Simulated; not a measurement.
## Run report: AlBH6O, molecular dynamics (part 1 of 3)

AlBH6O, computed with RKS PBE-D4/def2-SVP.

It belongs to a series of runs on one base structure; here: dynamics from the highest image of the converged band. Figures and captions count atoms from 1; the log counts them from 0 in places.

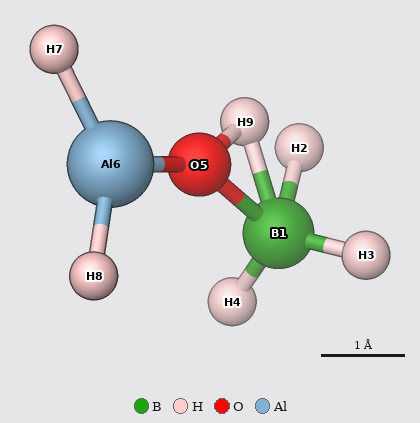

**Figure 1.** The starting structure (ball-and-stick view, seen at a tilt; atoms are numbered from 1 in the order of the input). Sticks mark near contacts.

The input
```yaml
crystal:
  periodic: [false, false, false]
  atoms:
    - { symbol: B, position_ang: [-0.107127, -0.108681, 0.205837] }
    - { symbol: H, position_ang: [0.546781, -0.005925, 1.385562] }
    - { symbol: H, position_ang: [0.677522, 0.283617, -0.640313] }
    - { symbol: H, position_ang: [-1.167876, 0.470498, 0.364455] }
    - { symbol: O, position_ang: [-0.214191, -1.673221, 0.295866] }
    - { symbol: Al, position_ang: [-0.813365, -3.132732, -0.415181] }
    - { symbol: H, position_ang: [-0.483807, -4.464667, 0.388628] }
    - { symbol: H, position_ang: [-1.62185, -3.01728, -1.780459] }
    - { symbol: H, position_ang: [0.345211, -1.022209, 1.198307] }
basis:
  gaussian: { orbitals: def2-SVP }
hamiltonian:
  xc: pbe
  dispersion: d4
md:
  timestep: 0.5
  n_steps: 132
  ensemble: nve
  temperature: 100.0
  initial_velocities: maxwell_boltzmann
  seed: 8632
```

Hardware: 1 thread of Intel Xeon @ 2.50GHz (Skylake/Cascade Lake), 32 GiB of memory available, shared host.

Launched with:
```bash
dft run input.yaml --threads 1 --pin off --max-ram 2048MiB --backend cpu --events-out ev --progress --plain --runs-dir out
```

Log
```
Engine: dft, x86_64-unknown-linux-gnu
Functional definition: PBE
  parameter kappa = 0.804
  parameter beta = 0.06672455060314922
  exchange = pbe_x(kappa = kappa, mu = beta*pi^2/3)
  correlation = pbe_c(beta = beta)
838 factors; their error is unknown
mean field evaluation 1: about -9399.5395 eV, gradient 5.3e1 eV
mean field evaluation 2: about -9353.6201 eV, gradient 1.5e2 eV
mean field evaluation 4: about -9405.5130 eV, gradient 8.3e0 eV
mean field evaluation 8: about -9405.7119 eV, gradient 2.6e-1 eV
mean field evaluation 16: about -9405.6811 eV, gradient 3.5e-5 eV
mean field -9405.68112956 eV, -345.6524061118 hartree, gradient 3.5e-5 eV, S^2 0.000000; 0 other end points of the search recorded, 0 dependent functions left out
the calculation of the forces begins
reference -9405.68117127 eV, -345.6524076447 hartree; 16, 16 occupied and 60, 60 virtual orbitals, 838 factors
md step     0: t =     0.00 fs  T =   100.0 K  F+E_penalty+E_count = -9405.80048800 eV  E_kin = 0.090482 eV  conserved = -9405.71000600 eV  (25 SCF iters)
these checks for a lower state are left out or cut short: starts, cluster_reference, orbital_swaps, neighbouring_geometries, increment
838 factors; their error is unknown
mean field -9405.67973623 eV, -345.6523549076 hartree, gradient 9.2e-6 eV, S^2 0.000000; 0 other end points of the search recorded, 0 dependent functions left out
the calculation of the forces begins
reference -9405.67977791 eV, -345.6523564395 hartree; 16, 16 occupied and 60, 60 virtual orbitals, 838 factors
md step     1: t =     0.50 fs  T =    98.5 K  F+E_penalty+E_count = -9405.79908973 eV  E_kin = 0.089096 eV  conserved = -9405.70999374 eV  (29 SCF iters)
[... from here on the SCF iterations and repeated set-up lines of each step are left out, up to the last step ...]
md step     2: t =     1.00 fs  T =    94.1 K  F+E_penalty+E_count = -9405.79514191 eV  E_kin = 0.085185 eV  conserved = -9405.70995725 eV  (29 SCF iters)
md step     3: t =     1.50 fs  T =    87.7 K  F+E_penalty+E_count = -9405.78922166 eV  E_kin = 0.079318 eV  conserved = -9405.70990359 eV  (28 SCF iters)
md step     4: t =     2.00 fs  T =    79.9 K  F+E_penalty+E_count = -9405.78217489 eV  E_kin = 0.072331 eV  conserved = -9405.70984373 eV  (29 SCF iters)
md step     5: t =     2.50 fs  T =    72.0 K  F+E_penalty+E_count = -9405.77494278 eV  E_kin = 0.065152 eV  conserved = -9405.70979033 eV  (28 SCF iters)
md step     6: t =     3.00 fs  T =    64.8 K  F+E_penalty+E_count = -9405.76836459 eV  E_kin = 0.058610 eV  conserved = -9405.70975430 eV  (22 SCF iters)
md step     7: t =     3.50 fs  T =    58.9 K  F+E_penalty+E_count = -9405.76300938 eV  E_kin = 0.053268 eV  conserved = -9405.70974146 eV  (21 SCF iters)
md step     8: t =     4.00 fs  T =    54.5 K  F+E_penalty+E_count = -9405.75908414 eV  E_kin = 0.049333 eV  conserved = -9405.70975132 eV  (21 SCF iters)
md step     9: t =     4.50 fs  T =    51.6 K  F+E_penalty+E_count = -9405.75643988 eV  E_kin = 0.046662 eV  conserved = -9405.70977754 eV  (22 SCF iters)
md step    10: t =     5.00 fs  T =    49.6 K  F+E_penalty+E_count = -9405.75466714 eV  E_kin = 0.044856 eV  conserved = -9405.70981071 eV  (22 SCF iters)
md step    11: t =     5.50 fs  T =    48.0 K  F+E_penalty+E_count = -9405.75324416 eV  E_kin = 0.043403 eV  conserved = -9405.70984079 eV  (21 SCF iters)
md step    12: t =     6.00 fs  T =    46.2 K  F+E_penalty+E_count = -9405.75169334 eV  E_kin = 0.041833 eV  conserved = -9405.70986007 eV  (29 SCF iters)
md step    13: t =     6.50 fs  T =    44.0 K  F+E_penalty+E_count = -9405.74970468 eV  E_kin = 0.039840 eV  conserved = -9405.70986419 eV  (29 SCF iters)
md step    14: t =     7.00 fs  T =    41.3 K  F+E_penalty+E_count = -9405.74720467 eV  E_kin = 0.037352 eV  conserved = -9405.70985288 eV  (29 SCF iters)
md step    15: t =     7.50 fs  T =    38.2 K  F+E_penalty+E_count = -9405.74436393 eV  E_kin = 0.034535 eV  conserved = -9405.70982909 eV  (29 SCF iters)
md step    16: t =     8.00 fs  T =    35.1 K  F+E_penalty+E_count = -9405.74155269 eV  E_kin = 0.031755 eV  conserved = -9405.70979780 eV  (29 SCF iters)
md step    17: t =     8.50 fs  T =    32.6 K  F+E_penalty+E_count = -9405.73926037 eV  E_kin = 0.029495 eV  conserved = -9405.70976550 eV  (29 SCF iters)
md step    18: t =     9.00 fs  T =    31.2 K  F+E_penalty+E_count = -9405.73799530 eV  E_kin = 0.028257 eV  conserved = -9405.70973837 eV  (26 SCF iters)
md step    19: t =     9.50 fs  T =    31.5 K  F+E_penalty+E_count = -9405.73818534 eV  E_kin = 0.028464 eV  conserved = -9405.70972163 eV  (30 SCF iters)
md step    20: t =    10.00 fs  T =    33.6 K  F+E_penalty+E_count = -9405.74009474 eV  E_kin = 0.030376 eV  conserved = -9405.70971857 eV  (29 SCF iters)
md step    21: t =    10.50 fs  T =    37.6 K  F+E_penalty+E_count = -9405.74377235 eV  E_kin = 0.034042 eV  conserved = -9405.70972990 eV  (29 SCF iters)
md step    22: t =    11.00 fs  T =    43.4 K  F+E_penalty+E_count = -9405.74904110 eV  E_kin = 0.039288 eV  conserved = -9405.70975350 eV  (28 SCF iters)
md step    23: t =    11.50 fs  T =    50.6 K  F+E_penalty+E_count = -9405.75553307 eV  E_kin = 0.045748 eV  conserved = -9405.70978465 eV  (29 SCF iters)
md step    24: t =    12.00 fs  T =    58.5 K  F+E_penalty+E_count = -9405.76276596 eV  E_kin = 0.052949 eV  conserved = -9405.70981647 eV  (28 SCF iters)
md step    25: t =    12.50 fs  T =    66.8 K  F+E_penalty+E_count = -9405.77025032 eV  E_kin = 0.060409 eV  conserved = -9405.70984149 eV  (29 SCF iters)
md step    26: t =    13.00 fs  T =    74.9 K  F+E_penalty+E_count = -9405.77760711 eV  E_kin = 0.067754 eV  conserved = -9405.70985317 eV  (28 SCF iters)
md step    27: t =    13.50 fs  T =    82.7 K  F+E_penalty+E_count = -9405.78467095 eV  E_kin = 0.074824 eV  conserved = -9405.70984737 eV  (28 SCF iters)
md step    28: t =    14.00 fs  T =    90.3 K  F+E_penalty+E_count = -9405.79155292 eV  E_kin = 0.081729 eV  conserved = -9405.70982394 eV  (28 SCF iters)
md step    29: t =    14.50 fs  T =    98.2 K  F+E_penalty+E_count = -9405.79864093 eV  E_kin = 0.088854 eV  conserved = -9405.70978735 eV  (29 SCF iters)
md step    30: t =    15.00 fs  T =   107.0 K  F+E_penalty+E_count = -9405.80652899 eV  E_kin = 0.096783 eV  conserved = -9405.70974604 eV  (28 SCF iters)
md step    31: t =    15.50 fs  T =   117.3 K  F+E_penalty+E_count = -9405.81588646 eV  E_kin = 0.106176 eV  conserved = -9405.70971042 eV  (28 SCF iters)
md step    32: t =    16.00 fs  T =   130.0 K  F+E_penalty+E_count = -9405.82729883 eV  E_kin = 0.117609 eV  conserved = -9405.70969008 eV  (28 SCF iters)
md step    33: t =    16.50 fs  T =   145.3 K  F+E_penalty+E_count = -9405.84112347 eV  E_kin = 0.131432 eV  conserved = -9405.70969113 eV  (27 SCF iters)
md step    34: t =    17.00 fs  T =   163.2 K  F+E_penalty+E_count = -9405.85740066 eV  E_kin = 0.147686 eV  conserved = -9405.70971492 eV  (28 SCF iters)
md step    35: t =    17.50 fs  T =   183.6 K  F+E_penalty+E_count = -9405.87584031 eV  E_kin = 0.166082 eV  conserved = -9405.70975815 eV  (28 SCF iters)
md step    36: t =    18.00 fs  T =   205.6 K  F+E_penalty+E_count = -9405.89588326 eV  E_kin = 0.186067 eV  conserved = -9405.70981618 eV  (28 SCF iters, 3 dispersion substeps)
md step    37: t =    18.50 fs  T =   228.7 K  F+E_penalty+E_count = -9405.91681621 eV  E_kin = 0.206938 eV  conserved = -9405.70987802 eV  (25 SCF iters, 3 dispersion substeps)
md step    38: t =    19.00 fs  T =   252.0 K  F+E_penalty+E_count = -9405.93792220 eV  E_kin = 0.227992 eV  conserved = -9405.70993061 eV  (27 SCF iters, 3 dispersion substeps)
md step    39: t =    19.50 fs  T =   274.8 K  F+E_penalty+E_count = -9405.95864381 eV  E_kin = 0.248688 eV  conserved = -9405.70995608 eV  (27 SCF iters, 3 dispersion substeps)
md step    40: t =    20.00 fs  T =   297.2 K  F+E_penalty+E_count = -9405.97881088 eV  E_kin = 0.268877 eV  conserved = -9405.70993390 eV  (27 SCF iters, 3 dispersion substeps)
md step    41: t =    20.50 fs  T =   319.5 K  F+E_penalty+E_count = -9405.99898243 eV  E_kin = 0.289129 eV  conserved = -9405.70985354 eV  (27 SCF iters, 3 dispersion substeps)
md step    42: t =    21.00 fs  T =   343.6 K  F+E_penalty+E_count = -9406.02061839 eV  E_kin = 0.310884 eV  conserved = -9405.70973406 eV  (28 SCF iters, 3 dispersion substeps)
md step    43: t =    21.50 fs  T =   371.4 K  F+E_penalty+E_count = -9406.04569658 eV  E_kin = 0.336062 eV  conserved = -9405.70963485 eV  (27 SCF iters, 3 dispersion substeps)
md step    44: t =    22.00 fs  T =   404.7 K  F+E_penalty+E_count = -9406.07577504 eV  E_kin = 0.366144 eV  conserved = -9405.70963100 eV  (27 SCF iters, 3 dispersion substeps)
md step    45: t =    22.50 fs  T =   443.4 K  F+E_penalty+E_count = -9406.11091698 eV  E_kin = 0.401153 eV  conserved = -9405.70976385 eV  (27 SCF iters, 3 dispersion substeps)
md step    46: t =    23.00 fs  T =   485.4 K  F+E_penalty+E_count = -9406.14916970 eV  E_kin = 0.439168 eV  conserved = -9405.71000121 eV  (28 SCF iters, 3 dispersion substeps)
md step    47: t =    23.50 fs  T =   527.0 K  F+E_penalty+E_count = -9406.18710547 eV  E_kin = 0.476854 eV  conserved = -9405.71025132 eV  (27 SCF iters, 3 dispersion substeps)
md step    48: t =    24.00 fs  T =   564.5 K  F+E_penalty+E_count = -9406.22119824 eV  E_kin = 0.510777 eV  conserved = -9405.71042134 eV  (27 SCF iters, 3 dispersion substeps)
md step    49: t =    24.50 fs  T =   595.4 K  F+E_penalty+E_count = -9406.24920002 eV  E_kin = 0.538732 eV  conserved = -9405.71046815 eV  (27 SCF iters, 3 dispersion substeps)
md step    50: t =    25.00 fs  T =   619.3 K  F+E_penalty+E_count = -9406.27076405 eV  E_kin = 0.560353 eV  conserved = -9405.71041057 eV  (27 SCF iters, 3 dispersion substeps)
md step    51: t =    25.50 fs  T =   637.5 K  F+E_penalty+E_count = -9406.28714050 eV  E_kin = 0.576837 eV  conserved = -9405.71030395 eV  (27 SCF iters, 3 dispersion substeps)
md step    52: t =    26.00 fs  T =   652.2 K  F+E_penalty+E_count = -9406.30030335 eV  E_kin = 0.590095 eV  conserved = -9405.71020794 eV  (28 SCF iters, 3 dispersion substeps)
md step    53: t =    26.50 fs  T =   665.1 K  F+E_penalty+E_count = -9406.31199334 eV  E_kin = 0.601827 eV  conserved = -9405.71016594 eV  (27 SCF iters, 3 dispersion substeps)
md step    54: t =    27.00 fs  T =   677.3 K  F+E_penalty+E_count = -9406.32300749 eV  E_kin = 0.612810 eV  conserved = -9405.71019715 eV  (27 SCF iters, 3 dispersion substeps)
md step    55: t =    27.50 fs  T =   688.1 K  F+E_penalty+E_count = -9406.33287697 eV  E_kin = 0.622581 eV  conserved = -9405.71029556 eV  (28 SCF iters, 3 dispersion substeps)
md step    56: t =    28.00 fs  T =   695.8 K  F+E_penalty+E_count = -9406.33996153 eV  E_kin = 0.629530 eV  conserved = -9405.71043172 eV  (26 SCF iters, 3 dispersion substeps)
md step    57: t =    28.50 fs  T =   697.8 K  F+E_penalty+E_count = -9406.34193035 eV  E_kin = 0.631372 eV  conserved = -9405.71055822 eV  (29 SCF iters, 3 dispersion substeps)
md step    58: t =    29.00 fs  T =   691.8 K  F+E_penalty+E_count = -9406.33654364 eV  E_kin = 0.625925 eV  conserved = -9405.71061880 eV  (29 SCF iters, 3 dispersion substeps)
md step    59: t =    29.50 fs  T =   676.4 K  F+E_penalty+E_count = -9406.32255916 eV  E_kin = 0.611989 eV  conserved = -9405.71057063 eV  (28 SCF iters, 3 dispersion substeps)
md step    60: t =    30.00 fs  T =   652.1 K  F+E_penalty+E_count = -9406.30042028 eV  E_kin = 0.590009 eV  conserved = -9405.71041150 eV  (28 SCF iters, 3 dispersion substeps)
md step    61: t =    30.50 fs  T =   621.2 K  F+E_penalty+E_count = -9406.27230920 eV  E_kin = 0.562114 eV  conserved = -9405.71019477 eV  (28 SCF iters, 3 dispersion substeps)
md step    62: t =    31.00 fs  T =   587.2 K  F+E_penalty+E_count = -9406.24135948 eV  E_kin = 0.531351 eV  conserved = -9405.71000872 eV  (28 SCF iters, 3 dispersion substeps)
md step    63: t =    31.50 fs  T =   553.1 K  F+E_penalty+E_count = -9406.21034539 eV  E_kin = 0.500422 eV  conserved = -9405.70992314 eV  (28 SCF iters, 3 dispersion substeps)
md step    64: t =    32.00 fs  T =   520.2 K  F+E_penalty+E_count = -9406.18062812 eV  E_kin = 0.470685 eV  conserved = -9405.70994280 eV  (28 SCF iters, 3 dispersion substeps)
md step    65: t =    32.50 fs  T =   488.5 K  F+E_penalty+E_count = -9406.15204004 eV  E_kin = 0.442031 eV  conserved = -9405.71000918 eV  (27 SCF iters, 3 dispersion substeps)
md step    66: t =    33.00 fs  T =   457.2 K  F+E_penalty+E_count = -9406.12370408 eV  E_kin = 0.413657 eV  conserved = -9405.71004687 eV  (26 SCF iters, 3 dispersion substeps)
md step    67: t =    33.50 fs  T =   425.6 K  F+E_penalty+E_count = -9406.09513670 eV  E_kin = 0.385125 eV  conserved = -9405.71001212 eV  (27 SCF iters, 3 dispersion substeps)
md step    68: t =    34.00 fs  T =   394.6 K  F+E_penalty+E_count = -9406.06692502 eV  E_kin = 0.357018 eV  conserved = -9405.70990734 eV  (27 SCF iters, 3 dispersion substeps)
md step    69: t =    34.50 fs  T =   365.8 K  F+E_penalty+E_count = -9406.04071567 eV  E_kin = 0.330948 eV  conserved = -9405.70976807 eV  (28 SCF iters, 3 dispersion substeps)
md step    70: t =    35.00 fs  T =   341.6 K  F+E_penalty+E_count = -9406.01868960 eV  E_kin = 0.309050 eV  conserved = -9405.70963964 eV  (28 SCF iters, 3 dispersion substeps)
md step    71: t =    35.50 fs  T =   324.2 K  F+E_penalty+E_count = -9406.00286336 eV  E_kin = 0.293304 eV  conserved = -9405.70955978 eV  (27 SCF iters, 3 dispersion substeps)
md step    72: t =    36.00 fs  T =   314.9 K  F+E_penalty+E_count = -9405.99448919 eV  E_kin = 0.284939 eV  conserved = -9405.70955055 eV  (26 SCF iters, 3 dispersion substeps)
md step    73: t =    36.50 fs  T =   314.0 K  F+E_penalty+E_count = -9405.99369850 eV  E_kin = 0.284083 eV  conserved = -9405.70961556 eV  (27 SCF iters, 3 dispersion substeps)
md step    74: t =    37.00 fs  T =   320.2 K  F+E_penalty+E_count = -9405.99944692 eV  E_kin = 0.289708 eV  conserved = -9405.70973851 eV  (27 SCF iters, 3 dispersion substeps)
md step    75: t =    37.50 fs  T =   331.4 K  F+E_penalty+E_count = -9406.00977926 eV  E_kin = 0.299895 eV  conserved = -9405.70988471 eV  (26 SCF iters, 3 dispersion substeps)
md step    76: t =    38.00 fs  T =   345.2 K  F+E_penalty+E_count = -9406.02238430 eV  E_kin = 0.312378 eV  conserved = -9405.71000678 eV  (28 SCF iters, 3 dispersion substeps)
md step    77: t =    38.50 fs  T =   359.5 K  F+E_penalty+E_count = -9406.03532260 eV  E_kin = 0.325259 eV  conserved = -9405.71006319 eV  (26 SCF iters, 3 dispersion substeps)
md step    78: t =    39.00 fs  T =   373.1 K  F+E_penalty+E_count = -9406.04765586 eV  E_kin = 0.337615 eV  conserved = -9405.71004066 eV  (27 SCF iters, 3 dispersion substeps)
md step    79: t =    39.50 fs  T =   386.4 K  F+E_penalty+E_count = -9406.05962595 eV  E_kin = 0.349654 eV  conserved = -9405.70997207 eV  (26 SCF iters, 3 dispersion substeps)
md step    80: t =    40.00 fs  T =   400.3 K  F+E_penalty+E_count = -9406.07215040 eV  E_kin = 0.362225 eV  conserved = -9405.70992532 eV  (27 SCF iters, 3 dispersion substeps)
md step    81: t =    40.50 fs  T =   415.4 K  F+E_penalty+E_count = -9406.08582477 eV  E_kin = 0.375865 eV  conserved = -9405.70995952 eV  (28 SCF iters, 3 dispersion substeps)
md step    82: t =    41.00 fs  T =   431.0 K  F+E_penalty+E_count = -9406.10007527 eV  E_kin = 0.389995 eV  conserved = -9405.71008025 eV  (27 SCF iters, 3 dispersion substeps)
```

Time and hardware: the PBE-D4/def2-SVP dynamics run behind this (9 atoms in its input) took 7.2 min (wall time) on one thread of Intel Xeon Platinum 8259CL (Skylake/Cascade Lake). The machine was shared, so the time is rough. The program was a development build.
